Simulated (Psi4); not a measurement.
# CHF2: property calculation

System: CHF2, multiplicity 2, SMILES F[CH]F.
Method: PBE0/aug-cc-pVDZ, UKS (Psi4 1.11).

The geometry comes from this level: PBE0-D4/def2-TZVP.

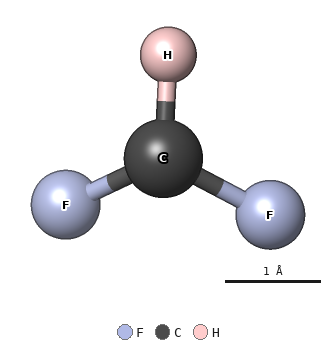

*The structure (ball-and-stick view, seen at a tilt).*

Input (calc.py):
```python
import psi4

psi4.set_memory(1600000000)
psi4.set_num_threads(1)
psi4.core.set_output_file('output.dat', False)

m = psi4.geometry("""
0 2
F     -2.28316710     0.50002153    -0.26777419
C      0.07294343     0.11980864     0.46184906
F      0.81844038    -2.20493244    -0.05593589
H      1.39178329     1.58491330    -0.13813898
units au
symmetry c1
""")

options = {'basis': 'aug-cc-pVDZ', 'reference': 'uks', 'puream': True, 'scf_type': 'direct', 'dft_radial_points': 99, 'dft_spherical_points': 590, 'ints_tolerance': 1e-12, 'maxiter': 150}
psi4.set_options(options)

energy_value, wavefunction = psi4.energy('pbe0', molecule=m, return_wfn=True)
psi4.oeprop(wavefunction, 'DIPOLE', 'QUADRUPOLE', 'MULLIKEN_CHARGES', 'LOWDIN_CHARGES')
print('E =', round(energy_value, 9))
```

Run on 1 thread of Intel Xeon @ 2.50GHz (Skylake/Cascade Lake), 16 GiB of memory available, shared host.

Launch command:
```bash
python calc.py
```

The program's output:
```
=> Loading Basis Set <=

    Name: AUG-CC-PVDZ
    Role: ORBITAL
    Keyword: BASIS

         ---------------------------------------------------------
                                   SCF
                              UKS Reference
                        1 Threads,   1525 MiB Core
         ---------------------------------------------------------

  ==> Geometry <==

    Molecular point group: c1
    Full point group: C1

    Geometry (in Bohr), charge = 0, multiplicity = 2:

       Center              X                  Y                   Z               Mass
    ------------   -----------------  -----------------  -----------------  -----------------
         F           -1.782242519808     1.075568594367    -0.253128347264    18.998403162730
         C            0.573868010192     0.695355704367     0.476494902736    12.000000000000
         F            1.319364960192    -1.629385375633    -0.041290047264    18.998403162730
         H            1.892707870192     2.160460364367    -0.123493137264     1.007825032230

  Running in c1 symmetry.

  Rotational constants: A =      2.26478  B =      0.36994  C =      0.32283 [cm^-1]
  Rotational constants: A =  67896.54123  B =  11090.50307  C =   9678.14721 [MHz]
  Nuclear repulsion =   70.538268483602025

  Charge       = 0
  Multiplicity = 2
  Electrons    = 25
  Nalpha       = 13
  Nbeta        = 12

  ==> Algorithm <==

  SCF Algorithm Type is DIRECT.
  DIIS enabled.
  MOM disabled.
  Fractional occupation disabled.
  Guess Type is SAD.
  Energy threshold   = 1.00e-06
  Density threshold  = 1.00e-06
  Integral threshold = 1.00e-12

  ==> Primary Basis <==

  Basis Set: AUG-CC-PVDZ
    Blend: AUG-CC-PVDZ
    Number of shells: 32
    Number of basis functions: 78
    Number of Cartesian functions: 84
    Spherical Harmonics?: true
    Max angular momentum: 2

  ==> DFT Potential <==

   => LibXC <=

    Version 7.1.2

   => Composite Functional: PBE0 <=

    PBE0 Hyb-GGA Exchange-Correlation Functional

    Deriv               =              1
    GGA                 =           TRUE
    Meta                =          FALSE

    Exchange Hybrid     =           TRUE
    MP2 Hybrid          =          FALSE

   => Exchange Functionals <=

    0.7500   Perdew, Burke & Ernzerhof

   => Exact (HF) Exchange <=

    0.2500               HF

   => Correlation Functionals <=

    1.0000   Perdew, Burke & Ernzerhof

   => LibXC Density Thresholds  <==

    XC_HYB_GGA_XC_PBEH:  1.00E-15

   => Molecular Quadrature <=

    Radial Scheme          =       TREUTLER
    Pruning Scheme         =           NONE
    Nuclear Scheme         =       TREUTLER

    Blocking Scheme        =         OCTREE
    BS radius alpha        =              1
    Pruning alpha          =              1
    Radial Points          =             99
    Spherical Points       =            590
    Total Points           =         228312
    Total Blocks           =           1715
    Max Points             =            256
    Max Functions          =             78
    Weights Tolerance      =       1.00E-15

   => Loading Basis Set <=

    Name: (AUG-CC-PVDZ AUX)
    Role: JKFIT
    Keyword: DF_BASIS_SCF

  Starting with a DF guess...

  ==> Integral Setup <==

  DFHelper Memory: AOs need 0.015 GiB; user supplied 0.627 GiB.
  SCF_SUBTYPE=INCORE selected. In-core MEM_DF algorithm will be used.
  Using in-core AOs.

  ==> MemDFJK: Density-Fitted J/K Matrices <==

    J tasked:                   Yes
    K tasked:                   Yes
    wK tasked:                   No
    Memory [MiB]:               641
    Algorithm:                 Core
    Schwarz Cutoff:           1E-12
    Mask sparsity (%):       0.0000
    Fitting Condition:        1E-10

   => Auxiliary Basis Set <=

  Basis Set: (AUG-CC-PVDZ AUX)
    Blend: AUG-CC-PVDZ-JKFIT
    Number of shells: 96
    Number of basis functions: 290
    Number of Cartesian functions: 338
    Spherical Harmonics?: true
    Max angular momentum: 3

  Cached 100.0% of DFT collocation blocks in 0.491 [GiB].

  Minimum eigenvalue in the overlap matrix is 8.8743288006E-04.
  Reciprocal condition number of the overlap matrix is 1.3754337724E-04.
    Using symmetric orthogonalization.

  ==> Pre-Iterations <==

  SCF Guess: Superposition of Atomic Densities via on-the-fly atomic UHF (no occupation information).

   -------------------------
    Irrep   Nso     Nmo
   -------------------------
     A         78      78
   -------------------------
    Total      78      78
   -------------------------

  ==> Iterations <==

                           Total Energy        Delta E     RMS |[F,P]|

   @DF-UKS iter SAD:  -237.76982608377077   -2.37770e+02   0.00000e+00
   @DF-UKS iter   1:  -238.07957367229184   -3.09748e-01   3.77636e-03 ADIIS/DIIS
   @DF-UKS iter   2:  -238.08883997174331   -9.26630e-03   3.62023e-03 ADIIS/DIIS
   @DF-UKS iter   3:  -238.11364557190831   -2.48056e-02   7.43989e-04 ADIIS/DIIS
   @DF-UKS iter   4:  -238.11481535954260   -1.16979e-03   1.66006e-04 ADIIS/DIIS
   @DF-UKS iter   5:  -238.11491340532214   -9.80458e-05   4.18865e-05 DIIS
   @DF-UKS iter   6:  -238.11492287146569   -9.46614e-06   8.20122e-06 DIIS
   @DF-UKS iter   7:  -238.11492340866920   -5.37204e-07   2.43925e-06 DIIS
   @DF-UKS iter   8:  -238.11492344230621   -3.36370e-08   4.32186e-07 DIIS

  DF guess converged.

  ==> DirectJK: Integral-Direct J/K Matrices <==

    J tasked:                  Yes
    K tasked:                  Yes
    wK tasked:                  No
    Integrals threads:           1
    Screening Type:           CSAM
    Screening Cutoff:        1E-12
    Incremental Fock:           No

   @UKS iter   9:  -238.11491158103883   -2.38115e+02   5.39937e-06 DIIS
   @UKS iter  10:  -238.11491165498035   -7.39415e-08   8.24278e-07 DIIS
  Energy and wave function converged.

  ==> Post-Iterations <==

   Electrons on quadrature grid:
      Nalpha   =   13.0000000067 ; deviation = 6.720e-09
      Nbeta    =   12.0000000195 ; deviation = 1.955e-08
      Ntotal   =   25.0000000263 ; deviation = 2.627e-08

   @Spin Contamination Metric:   2.505162483E-03
   @S^2 Expected:                7.500000000E-01
   @S^2 Observed:                7.525051625E-01
   @S   Expected:                5.000000000E-01
   @S   Observed:                5.000000000E-01

    Orbital Energies [Eh]
    ---------------------

    Alpha Occupied:

       1A    -24.840467     2A    -24.840456     3A    -10.407626
       4A     -1.337557     5A     -1.278761     6A     -0.737514
       7A     -0.603117     8A     -0.601583     9A     -0.560261
      10A     -0.484333    11A     -0.456049    12A     -0.446426
      13A     -0.254962

    Alpha Virtual:

      14A      0.004098    15A      0.039839    16A      0.041044
      17A      0.053255    18A      0.113891    19A      0.157526
      20A      0.165642    21A      0.181638    22A      0.188188
      23A      0.196624    24A      0.198543    25A      0.217030
      26A      0.251232    27A      0.279798    28A      0.347568
      29A      0.353519    30A      0.363808    31A      0.379203
      32A      0.421769    33A      0.456675    34A      0.481202
      35A      0.516704    36A      0.559643    37A      0.626737
      38A      0.649445    39A      0.714631    40A      0.780807
      41A      0.896413    42A      1.160985    43A      1.173255
      44A      1.211294    45A      1.228076    46A      1.230536
      47A      1.247982    48A      1.249351    49A      1.352466
      50A      1.400580    51A      1.422672    52A      1.438920
      53A      1.523440    54A      1.529062    55A      1.563672
      56A      1.571702    57A      1.694228    58A      1.730375
      59A      1.892870    60A      1.901814    61A      1.943107
      62A      2.033073    63A      2.040215    64A      2.307684
      65A      2.334570    66A      2.506703    67A      3.017887
      68A      3.218076    69A      4.440722    70A      4.458872
      71A      4.468474    72A      4.485302    73A      4.509857
      74A      4.537398    75A      4.558763    76A      4.600328
      77A      4.613522    78A      4.749304

    Beta Occupied:

       1A    -24.836741     2A    -24.836730     3A    -10.391222
       4A     -1.327614     5A     -1.270640     6A     -0.713414
       7A     -0.595177     8A     -0.590125     9A     -0.523004
      10A     -0.462823    11A     -0.452219    12A     -0.436790

    Beta Virtual:

      13A     -0.061130    14A      0.009308    15A      0.044203
      16A      0.045274    17A      0.072057    18A      0.122645
      19A      0.168049    20A      0.170955    21A      0.190275
      22A      0.199995    23A      0.204658    24A      0.205486
      25A      0.227921    26A      0.264140    27A      0.281192
      28A      0.356881    29A      0.363101    30A      0.376543
      31A      0.383989    32A      0.433771    33A      0.473117
      34A      0.493052    35A      0.527079    36A      0.568508
      37A      0.636985    38A      0.679683    39A      0.744492
      40A      0.786754    41A      0.907115    42A      1.171717
      43A      1.186411    44A      1.219831    45A      1.230464
      46A      1.244856    47A      1.250775    48A      1.257861
      49A      1.355193    50A      1.414020    51A      1.445297
      52A      1.448314    53A      1.536889    54A      1.553638
      55A      1.571522    56A      1.578007    57A      1.697145
      58A      1.750468    59A      1.929002    60A      1.929552
      61A      1.971871    62A      2.040581    63A      2.051396
      64A      2.321329    65A      2.348245    66A      2.524007
      67A      3.022582    68A      3.225683    69A      4.450125
      70A      4.466323    71A      4.476279    72A      4.491936
      73A      4.513268    74A      4.546029    75A      4.567577
      76A      4.603481    77A      4.617228    78A      4.753666

    Final Occupation by Irrep:
              A
    DOCC [    12 ]
    SOCC [     1 ]
    NA   [    13 ]
    NB   [    12 ]

  @UKS Final Energy:  -238.11491165498035

   => Energetics <=

    Nuclear Repulsion Energy =             70.5382684836020246
    One-Electron Energy =                -469.7420778745353687
    Two-Electron Energy =                 181.1228601597599379
    DFT Exchange-Correlation Energy =     -20.0339624238069689
    Empirical Dispersion Energy =           0.0000000000000000
    VV10 Nonlocal Energy =                  0.0000000000000000
    Total Energy =                       -238.1149116549803466

  UHF NO Occupations:
  HONO-2 :   11  A 1.9997841
  HONO-1 :   12  A 1.9992679
  HONO-0 :   13  A 1.0000000
  LUNO+0 :   14  A 0.0007321
  LUNO+1 :   15  A 0.0002159
  LUNO+2 :   16  A 0.0001256
  LUNO+3 :   17  A 0.0001050

Computation Completed

Properties will be evaluated at   0.000000,   0.000000,   0.000000 [a0]

Properties computed using the SCF density matrix

 Multipole Moments:

 ------------------------------------------------------------------------------------
     Multipole            Electronic (a.u.)      Nuclear  (a.u.)        Total (a.u.)
 ------------------------------------------------------------------------------------

 L = 1.  Multiply by 2.5417464519 to convert [e a0] to [Debye]
 Dipole X            :         -0.8217624            1.1700179            0.3482555
 Dipole Y            :         -0.9530951            1.3482436            0.3951485
 Dipole Z            :         -0.1398361            0.0857107           -0.0541253
 Magnitude           :                                                    0.5294844

 ------------------------------------------------------------------------------------

	total time  =         16 seconds =       0.27 minutes

Properties will be evaluated at   0.000000,   0.000000,   0.000000 [a0]
OEProp: No title given, name of density matrix used for the following properties is 'SCF alpha density'

 Multipole Moments:

 ------------------------------------------------------------------------------------
     Multipole            Electronic (a.u.)      Nuclear  (a.u.)        Total (a.u.)
 ------------------------------------------------------------------------------------

 L = 1.  Multiply by 2.5417464519 to convert [e a0] to [Debye]
 Dipole X            :         -0.8217624            1.1700179            0.3482555
 Dipole Y            :         -0.9530951            1.3482436            0.3951485
 Dipole Z            :         -0.1398361            0.0857107           -0.0541253
 Magnitude           :                                                    0.5294844

 L = 2.  Multiply by 1.3450342976 to convert [e a0^2] to [Debye ang]
 Quadrupole XX       :        -61.7971580           49.8123007          -11.9848573
 Quadrupole XY       :         31.3427266          -30.1167278            1.2259989
 Quadrupole XZ       :         -5.2208550            4.9768698           -0.2439852
 Quadrupole YY       :        -53.5553296           41.8744069          -11.6809227
 Quadrupole YZ       :         -0.0786052           -0.1236168           -0.2022221
 Quadrupole ZZ       :        -14.0501726            1.9695444          -12.0806282
 Traceless XX        :        -18.6629380           18.5935501           -0.0693879
 Traceless YY        :        -10.4211095           10.6556562            0.2345467
 Traceless ZZ        :         29.0840475          -29.2492063           -0.1651588

 ------------------------------------------------------------------------------------
  Mulliken Charges: (a.u.)
   Center  Symbol    Alpha    Beta     Spin     Total
       1     F     4.68415  4.64084  0.04332 -0.32499
       2     C     3.03249  2.10804  0.92445  0.85947
       3     F     4.68417  4.64085  0.04332 -0.32502
       4     H     0.59919  0.61027 -0.01108 -0.20946

   Total alpha = 13.00000, Total beta = 12.00000, Total charge =  0.00000

  Lowdin Charges: (a.u.)
   Center  Symbol    Alpha    Beta     Spin     Total
       1     F     4.52587  4.40941  0.11646  0.06472
       2     C     3.38246  2.69232  0.69014 -0.07478
       3     F     4.52588  4.40942  0.11646  0.06469
       4     H     0.56579  0.48885  0.07694 -0.05463

  Total alpha = 13.00000, Total beta = 12.00000, Total charge = -0.00000
```

Standard output:
```
E = -238.114911655
```

Results in brief:

```json
{"quantity": "outcome", "value": "converged"}
{"quantity": "total energy", "value": "−238.114912 hartree"}
{"quantity": "basis functions", "value": "78"}
{"quantity": "⟨S²⟩", "value": "0.753"}
{"quantity": "dipole moment", "value": "1.35 D"}
{"quantity": "wall time", "value": "18 s"}
{"quantity": "peak memory", "value": "0.74 GiB"}
```
